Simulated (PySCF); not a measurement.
**C₅H₁₁GeN: density, localisation and related maps**

Input

```
{"job": {"kind": "uv", "xc": "CAM-B3LYP", "basis": "def2-SVPD", "nstates": 8, "ntriplets": 3}, "charge": 0, "multiplicity": 1}
N     -1.057786     1.735622     1.279972
C     -0.780853     0.801123     0.486207
C     -1.642232    -0.423161     0.359223
C     -0.799979    -1.405404    -0.451960
C      0.036288    -0.503100    -1.357031
C      0.387332     0.675445    -0.451291
Ge     2.017508     0.360422     0.649822
H     -0.403975     2.518146     1.262091
H     -1.943033    -0.800500     1.335185
H     -2.548355    -0.144791    -0.184301
H     -0.139921    -1.966140     0.214911
H     -1.404977    -2.116225    -1.013748
H      0.916401    -1.014478    -1.752823
H     -0.566210    -0.158994    -2.201844
H      0.541489     1.603874    -1.009224
H      2.253783     1.507364     1.579569
H      1.908706    -0.876265     1.480147
H      3.217055     0.213381    -0.236562
```

Run with:

```sh
OMP_NUM_THREADS=1 python probes_run.py task.json out
```

Geometry: GFN2-xTB.

Level of theory: CAM-B3LYP/def2-SVPD, SCF density, gas phase in PySCF 2.14.0.

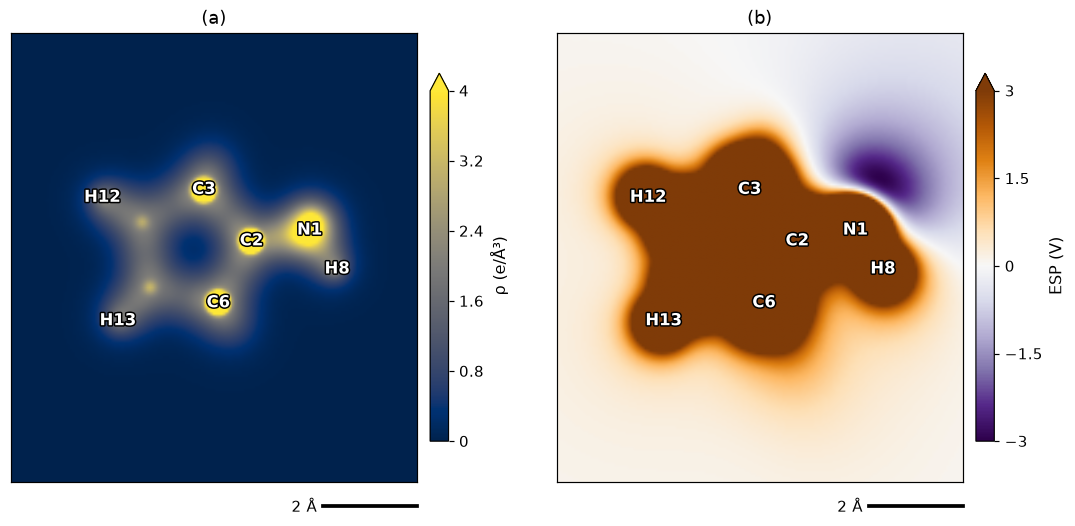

Figure 1. (a) electron density; (b) molecular electrostatic potential on the plane of atoms C2, N1 and H8.

Interpret the plot.

- Atoms in the plane: N, C and H.
- C–N (1.26 Å): ρ at the midpoint is about 2.9 e/Å³.
- C–C (1.50 Å): the density is about 1.8 e/Å³ at the midpoint.
- N–H (1.02 Å): the density is about 2.8 e/Å³ at the midpoint.
- In this plane, outside the dense part of the molecule, the potential is most negative (−3.0 V) near N1.

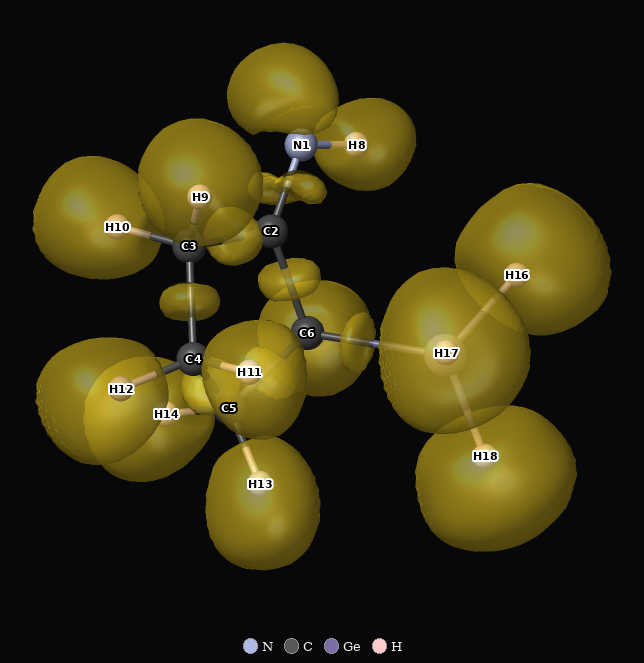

Figure 2. Isosurface of the electron localisation function at 0.85 (yellow), seen at a tilt. Core shells and regions of very low density are left out.

Where are the electrons localised?

At this value the surface marks out five regions between bonded C–C atoms (shared pairs), one region between bonded C–N atoms (shared pairs), eleven regions around hydrogen nuclei, one lobe of the valence shell of C pointing towards Ge (polar bonds) and one lobe on N, pointing away from the bonds (lone pairs). Profiles from the grid: C–N (1.26 Å): the ELF peaks at about 0.90 between the atoms; a short, multiple covalent bond. C–C (1.50 Å): the ELF peaks at about 0.95 between the atoms (a covalent bond).

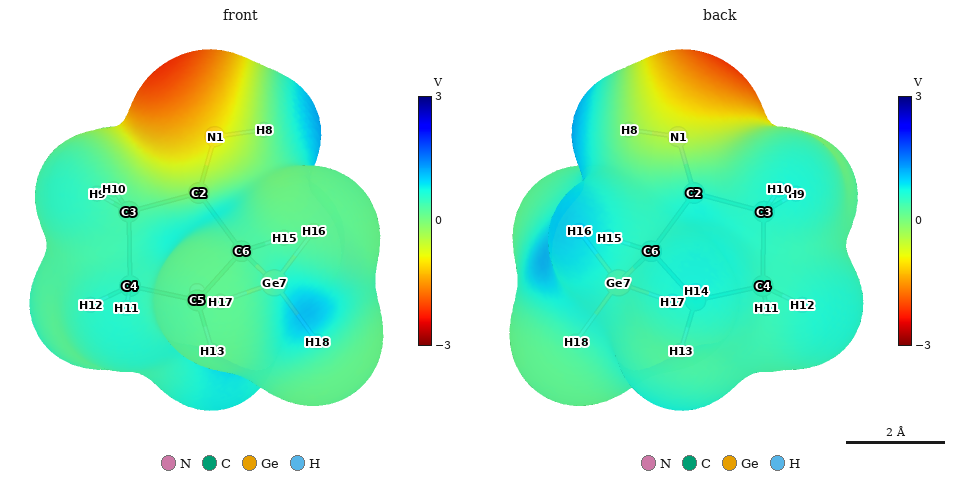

Figure 3. The electrostatic potential painted on the density surface at 0.002 e/bohr³, seen from the front and from behind; the colour scale runs from red (negative) to blue (positive).

Where is the surface potential most negative and most positive?

The most negative region (about −2.1 V) lies over N1, the most positive (about +1.2 V) over Ge7 and H8. N1 is a likely acceptor of a hydrogen bond.

How polar is the molecule by this calculation?

Its dipole moment is 2.49 D.

The TDDFT CAM-B3LYP/def2-SVPD run behind this (18 atoms in its input) needed 2.7 min of wall time on one thread of Arm Neoverse N1, with a peak memory of 1.1 GiB. The host was shared, so the time is rough.
